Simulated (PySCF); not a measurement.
```xyz
15
charge 0, multiplicity 1
C    -0.4429   -2.1413    1.7271
C    -0.5089   -0.8865    0.8150
C    -1.4624   -0.0161    0.9576
P    -1.4771    1.3749   -0.1969
C    -3.0373    1.8869    0.5598
Se    0.1901    2.4476   -0.8107
H    -1.1532   -2.3720    2.5900
H     0.5436   -1.8857    2.2764
H    -0.1126   -2.7677    0.9174
H     0.2986   -0.8303    0.0937
H    -1.8463    0.1426    1.9918
H    -1.9865    0.6679   -1.4058
H    -3.5518    2.7641    0.1805
H    -3.1487    2.1236    1.6386
H    -3.6331    0.9190    0.5334
```

Geometry: a frame of a GFN2-xTB molecular-dynamics simulation, not a minimum.

What structure does this define?

The molecule is C₄H₉PSe. SMILES: `C/C=C/[P@@H](C)=[Se]`. It has no ring. Among its groups: alkene. Coordination, clear cases only: 1 C trigonal planar; 1 C tetrahedral.

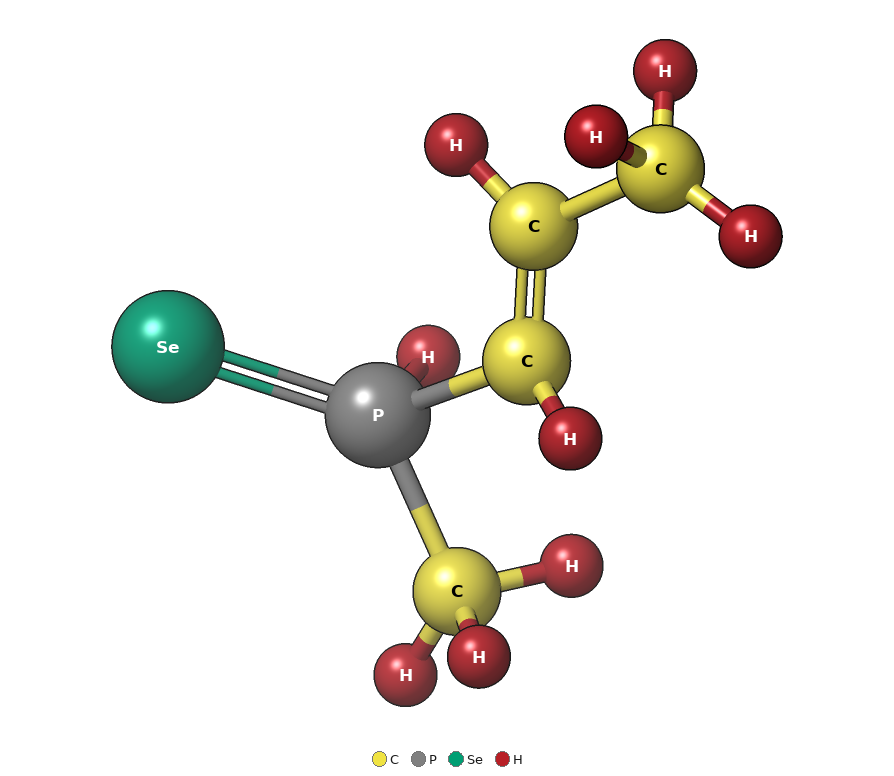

The PBE0/pcSseg-1 NMR shielding run behind this (15 atoms in its input) needed 52 s on one thread (processor not recorded).
